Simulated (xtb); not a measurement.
**C2H8N2 (SMILES CC(N)N) at GFN0-xTB**

We compute a geometry optimisation of C2H8N2. 

The results are computed with xtb 6.7.1.

4 further runs of the same task are left out: 4 set aside as unsound or not needed.

## (1) The structure to begin with

C2H8N2: 12 atoms, total charge 0, spin state singlet. As SMILES, `CC(N)N`. All atoms were displaced at random from a relaxed shape. The run starts from this shape.

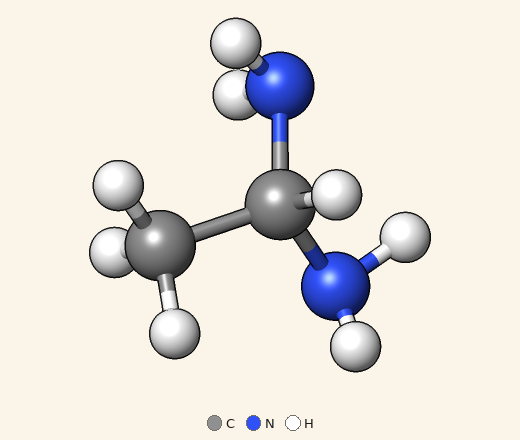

The structure, seen from a chosen angle (carbon grey, nitrogen blue, hydrogen white).

## (2) A structure relaxation at GFN0-xTB

File xtb.inp:

```
$chrg 0
$spin 0
$end
```

File struc.tmol:

```
$coord
     -1.076652562244      1.980508567653     -0.830364556422  c
     -0.293531158938     -0.518521951336      0.373750032928  c
      1.971948108308     -0.229677313187      2.115945239005  n
      0.267887575427     -2.384418629530     -1.578469334639  n
     -2.740802079373      1.457092225654     -2.066850154287  h
     -1.460474835417      3.374408351699      0.584624571175  h
      0.398826698602      2.582820975355     -1.929674934900  h
     -1.944509284979     -1.292156929497      1.674183962851  h
      3.426526998216      0.281569192569      1.000761161079  h
      1.438780779506      1.128922386851      3.179048464935  h
      1.260239455252     -3.787899325029     -0.541765582669  h
     -1.137482846196     -2.898915464221     -2.251476396663  h
$end
```

On the command line:

```console
$ xtb struc.tmol -I xtb.inp -o extreme --gfn 0 --parallel 1 > run.log 2> xtb.err
```

What it wrote:

```text
* xtb version 6.7.1
[...]
          :  # basis functions                  32          :
[...]
          :  # electrons                        26          :
[...]
 Zeroth order Hamiltonian       ...        0 min,  0.000 sec (  9.712%)
[...]
   *** GEOMETRY OPTIMIZATION CONVERGED AFTER 24 ITERATIONS ***
[...]
         ::                     SUMMARY                     ::
         :::::::::::::::::::::::::::::::::::::::::::::::::::::
         :: total energy             -14.552432564646 Eh    ::
         :: gradient norm              0.000040570356 Eh/a0 ::
         :: HOMO-LUMO gap              6.875370435072 eV    ::
         ::.................................................::
         :: H0 energy                -14.580364313823 Eh    ::
         :: repulsion energy           0.196774689198 Eh    ::
         :: electrostat energy        -0.141031687695 Eh    ::
         :: -> Gsolv                   0.000000000000 Eh    ::
         ::    -> Gsasa                0.000000000000 Eh    ::
         ::    -> Gshift               0.000000000000 Eh    ::
         :: dispersion energy         -0.002529437738 Eh    ::
         :: short-range corr.         -0.025281814588 Eh    ::
         :: add. restraining           0.000000000000 Eh    ::
         :: total charge              -0.000000000000 e     ::
         :::::::::::::::::::::::::::::::::::::::::::::::::::::
[...]
        13        2.0000           -0.4338044             -11.8044 (HOMO)
        14                         -0.1811392              -4.9290 (LUMO)
[...]
     #   Z          covCN         q      C6AA      α(0)
     1   6 c        3.759    -0.490    35.527     8.600
     2   6 c        3.716     0.740    13.002     5.212
     3   7 n        2.641    -1.137    58.145    11.416
     4   7 n        2.644    -1.157    59.387    11.537
     5   1 h        0.925     0.140     1.461     1.890
     6   1 h        0.925     0.134     1.508     1.920
     7   1 h        0.925     0.187     1.169     1.691
     8   1 h        0.925     0.003     3.012     2.714
     9   1 h        0.860     0.427     0.434     1.031
    10   1 h        0.860     0.363     0.552     1.164
    11   1 h        0.860     0.421     0.443     1.043
    12   1 h        0.860     0.370     0.538     1.149
[...]
     #   Z sym  total        # sym  WBO       # sym  WBO       # sym  WBO
 ---------------------------------------------------------------------------
     1   6 c    3.979 --     2 c    1.008     6 h    0.980     7 h    0.980
                             5 h    0.979
     2   6 c    3.927 --     1 c    1.008     4 n    0.985     3 n    0.981
                             8 h    0.970
     3   7 n    2.986 --     2 c    0.981     9 h    0.973    10 h    0.972
     4   7 n    2.983 --     2 c    0.985    11 h    0.975    12 h    0.972
     5   1 h    0.979 --     1 c    0.979
     6   1 h    0.982 --     1 c    0.980
     7   1 h    0.984 --     1 c    0.980
     8   1 h    0.990 --     2 c    0.970
     9   1 h    0.984 --     3 n    0.973
    10   1 h    0.975 --     3 n    0.972
    11   1 h    0.981 --     4 n    0.975
[...]
          | TOTAL ENERGY              -14.552432564646 Eh   |
          | GRADIENT NORM               0.000040570356 Eh/α |
          | HOMO-LUMO GAP               6.875370435072 eV   |
           -------------------------------------------------
[...]
```

Standard error:

```text
normal termination of xtb
```

Run time: 0.094 s. Hardware: 1 thread of Intel Xeon at 2.70GHz, shared host.

Steps, from the record of the run:

```csv
step,energy from the first frame kept (eV)
0,0.0000
1,-1.1560
2,-1.2585
3,-1.2692
4,-1.2726
5,-1.2745
6,-1.2758
7,-1.2766
8,-1.2772
9,-1.2779
10,-1.2784
11,-1.2788
12,-1.2793
13,-1.2795
14,-1.2793
15,-1.2797
16,-1.2798
17,-1.2799
18,-1.2800
19,-1.2800
20,-1.2801
21,-1.2801
22,-1.2801
23,-1.2801
```

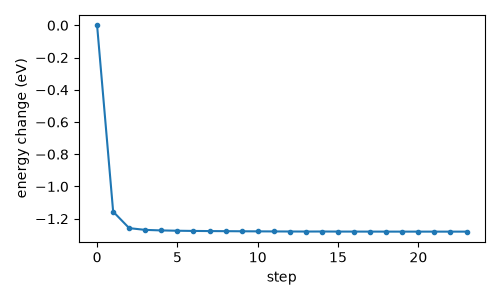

Energy along the run.

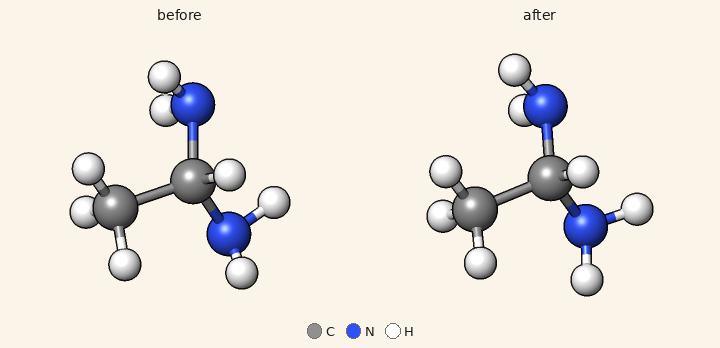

Before and after, at one scale.

After the run. Bond lengths: C1–C2 1.515 Å, C2–N3 1.441 Å, C2–N4 1.439 Å, C1–H5 1.087 Å, C1–H6 1.087 Å, C1–H7 1.088 Å, C2–H8 1.090 Å, N3–H9 1.013 Å, N3–H10 1.012 Å, N4–H11 1.011 Å, N4–H12 1.010 Å. Some angles: C1–C2–N3 112.0°, C1–C2–N4 108.7°, N3–C2–N4 106.5°, C1–C2–H8 109.2°, N3–C2–H8 107.8°, N4–C2–H8 112.6°, C2–C1–H5 110.5°, C2–C1–H6 109.8°, C2–C1–H7 109.3°, C2–N3–H9 111.1°.

## (3) Results

At GFN0-xTB:

| quantity | value |
| --- | --- |
| total energy at the end | -14.55243 Eh |
| dipole moment | 1.52 D |
| HOMO energy | -11.80 eV |
| LUMO energy | -4.93 eV |
| HOMO–LUMO gap | 6.88 eV |
| dispersion energy | -6.64 kJ/mol |
| mean polarisability (D4 model) | 49.4 bohr³ |

At the final geometry: Bond lengths: C1–C2 1.515 Å, C2–N3 1.441 Å, C2–N4 1.439 Å, C1–H5 1.087 Å, C1–H6 1.087 Å, C1–H7 1.088 Å, C2–H8 1.090 Å, N3–H9 1.013 Å, N3–H10 1.012 Å, N4–H11 1.011 Å, N4–H12 1.010 Å. Some angles: C1–C2–N3 112.0°, C1–C2–N4 108.7°, N3–C2–N4 106.5°, C1–C2–H8 109.2°, N3–C2–H8 107.8°, N4–C2–H8 112.6°, C2–C1–H5 110.5°, C2–C1–H6 109.8°, C2–C1–H7 109.3°, C2–N3–H9 111.1°. The optimisation took 24 steps and changed the energy by -1.280 eV.
